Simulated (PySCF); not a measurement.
# NMR shielding calculation of C₃H₇FSi

- system: C₃H₇FSi
- method: GIAO PBE0/pcSseg-1 NMR shielding, non-relativistic, gas phase (PySCF 2.14.0)

The geometry comes from this level: GFN2-xTB. Figures and captions count atoms from 1; the log counts them from 0 in places.

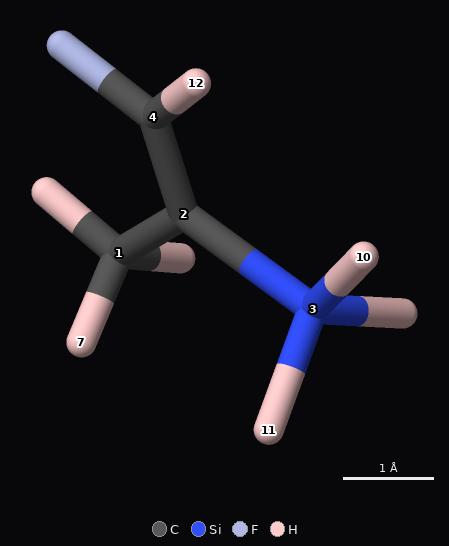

*The structure (stick view, seen at a tilt; atoms are numbered from 1 in the order of the input).*

Bond lengths as drawn: C–C 1.32 to 1.50 Å, C–F 1.35 Å, C–H 1.08 to 1.09 Å, C–Si 1.89 Å and H–Si 1.46 to 1.47 Å.

Input
```
{"job": {"kind": "nmr", "xc": "PBE0", "basis": "pcSseg-1"}, "charge": 0, "multiplicity": 1}
C     -0.954407    -1.103013     0.304992
C     -0.223076     0.152871    -0.059764
Si     1.659768     0.134254     0.029999
C     -0.865688     1.245786    -0.436467
F     -2.212850     1.319429    -0.523049
H     -0.636185    -1.919263    -0.342446
H     -0.719895    -1.384706     1.330902
H     -2.031209    -0.979222     0.211754
H      2.157765    -0.899819    -0.880346
H      2.178215     1.446514    -0.350157
H      2.056241    -0.196850     1.401074
H     -0.407481     2.183335    -0.712520
```

The first line tells a small driver script what to run in PySCF; the rest is the geometry in Å.

Run as:
```bash
OMP_NUM_THREADS=1 python <driver script> task.json out
```

The program's output
```
coarse grid: 10312 points
cycle   1  E = -507.3584617377  dE =  3.611e-01  |g| = 4.706e-01  |ddm| = 2.987e+00
cycle   2  E = -507.3266442284  dE =  3.182e-02  |g| = 6.290e-01  |ddm| = 7.629e-01
cycle   3  E = -507.4009951002  dE = -7.435e-02  |g| = 6.992e-02  |ddm| = 4.572e-01
cycle   4  E = -507.4019332852  dE = -9.382e-04  |g| = 3.525e-02  |ddm| = 9.099e-02
cycle   5  E = -507.4022137874  dE = -2.805e-04  |g| = 9.016e-03  |ddm| = 3.523e-02
cycle   6  E = -507.4022269201  dE = -1.313e-05  |g| = 3.561e-03  |ddm| = 1.013e-02
cycle   7  E = -507.4022298060  dE = -2.886e-06  |g| = 2.322e-04  |ddm| = 2.972e-03
final grid: 94760 points
cycle   8  E = -507.4377040358  dE = -2.305e-05  |g| = 6.074e-03  |ddm| = 2.068e-02
cycle   9  E = -507.4376996425  dE =  4.393e-06  |g| = 7.710e-03  |ddm| = 1.117e-02
cycle  10  E = -507.4377130158  dE = -1.337e-05  |g| = 1.140e-03  |ddm| = 6.236e-03
cycle  11  E = -507.4377132367  dE = -2.209e-07  |g| = 2.259e-04  |ddm| = 1.070e-03
cycle  12  E = -507.4377132464  dE = -9.651e-09  |g| = 9.257e-05  |ddm| = 2.495e-04
cycle  13  E = -507.4377132483  dE = -1.892e-09  |g| = 2.365e-05  |ddm| = 8.497e-05
cycle  14  E = -507.4377132484  dE = -1.195e-10  |g| = 3.039e-06  |ddm| = 2.082e-05
```

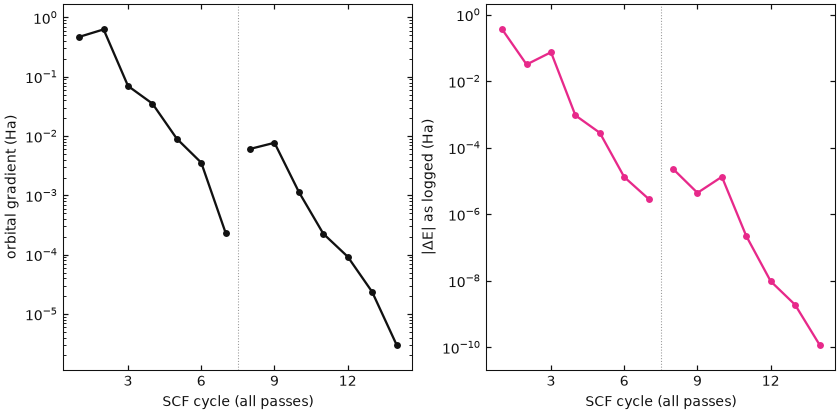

*Convergence of the self-consistent field: orbital gradient and size of the energy change against the SCF cycle. The dotted line marks the change from a coarse to the final integration grid.*

The first 7 cycles use a coarse grid, the final grid takes over at cycle 8, and the field converges after 14 cycles in all.

```
converged SCF energy = -507.4377132484

GIAO shielding tensors (ppm)
atom      isotropic    diamagn.    paramagn.     s11        s22        s33       span
  0 C      172.864     246.081     -73.217    153.640    180.183    184.770     31.131
  1 C       73.784     264.011    -190.228    -26.709     76.685    171.375    198.084
  2 Si     420.820     880.823    -460.003    394.635    401.704    466.119     71.484
  3 C       26.104     248.779    -222.675    -72.285     71.829     78.767    151.052
  4 F      266.087     473.432    -207.345    131.081    270.206    396.973    265.891
  5 H       30.191      29.501       0.690     25.695     28.245     36.635     10.940
  6 H       30.186      29.494       0.692     25.699     28.215     36.645     10.946
  7 H       28.820      29.657      -0.837     23.612     28.909     33.938     10.326
  8 H       27.560      29.137      -1.576     24.464     25.747     32.470      8.006
  9 H       27.694      29.520      -1.825     24.486     26.201     32.396      7.909
 10 H       27.561      29.139      -1.578     24.465     25.760     32.457      7.992
 11 H       24.956      30.608      -5.653     21.114     25.048     28.706      7.592
```

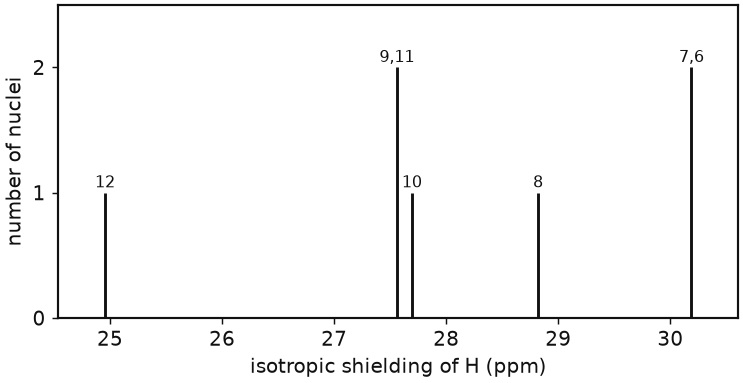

*Isotropic shieldings of the hydrogen nuclei in this fixed geometry, labelled by atom number; shielding grows to the right, so chemical shift grows to the left.*

The least shielded is H12 (25.0 ppm), the most shielded H6 (30.2 ppm).

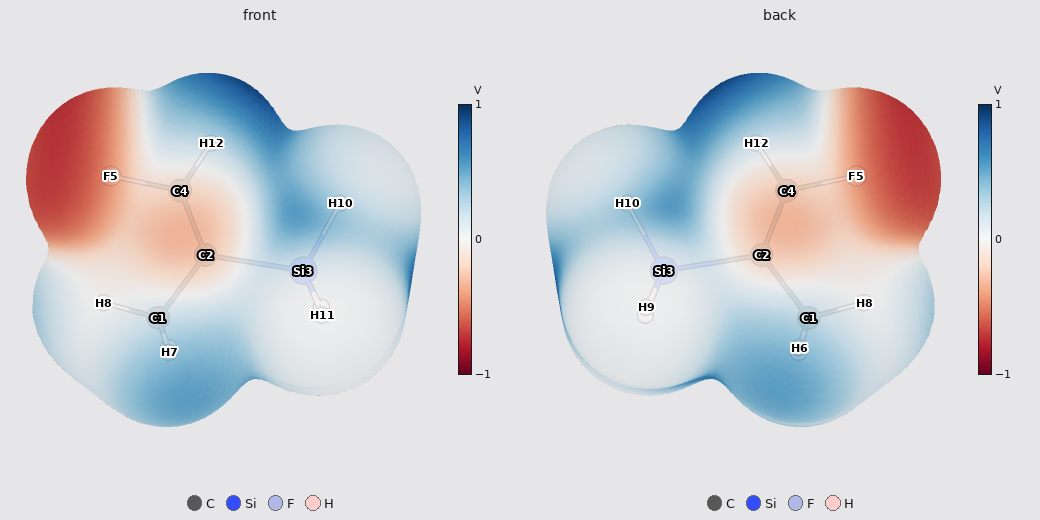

*The molecular electrostatic potential painted on the density surface at 0.001 e/bohr³, seen face on and from behind; red is negative and blue positive.*

A positive charge is drawn to the negative regions and a negative charge to the positive ones.

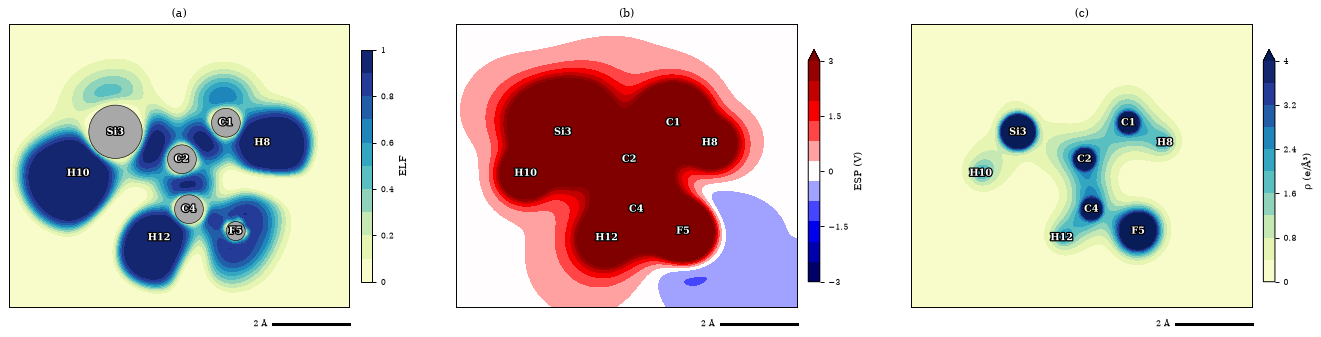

*(a) ELF; (b) molecular electrostatic potential; (c) total electron density on the plane of atoms C2, C1 and H8. Grey discs, where drawn, cover atomic cores.*

Atoms in the plane: C, Si, F and H. C–F (1.35 Å): ρ at the midpoint is about 2.2 e/Å³, with its minimum of 1.7 e/Å³ about 0.5 Å from C; the ELF peaks at about 0.85 between the atoms (a shared but strongly polarised pair). C–Si (1.89 Å): ρ at the midpoint is about 0.93 e/Å³; the ELF peaks at about 0.95 between the atoms, which marks a shared electron pair. C–H (1.08 Å): ρ is about 2.1 e/Å³ halfway; the ELF climbs to about 1 towards the hydrogen, as it does in any bond to H; a covalent bond by its length. C–C (1.50 Å): ρ at the midpoint is about 1.7 e/Å³; the ELF peaks at about 0.95 between the atoms, which marks localised, shared-pair bonding.

Key numbers

- outcome: converged
- total energy: −507.437713 hartree
- HOMO: −7.42 eV
- LUMO: 0.14 eV
- dipole moment: 0.99 D
- isotropic shielding, C: 26.1 to 172.9 ppm
- isotropic shielding, Si: 420.8 ppm
- isotropic shielding, F: 266.1 ppm
- isotropic shielding, H: 25.0 to 30.2 ppm
- hardware: 1 CPU thread, shared host
- wall time: 13 s
- peak memory: 0.59 GiB

Hardware used: one thread of Arm Neoverse V2. The machine was shared with other jobs.
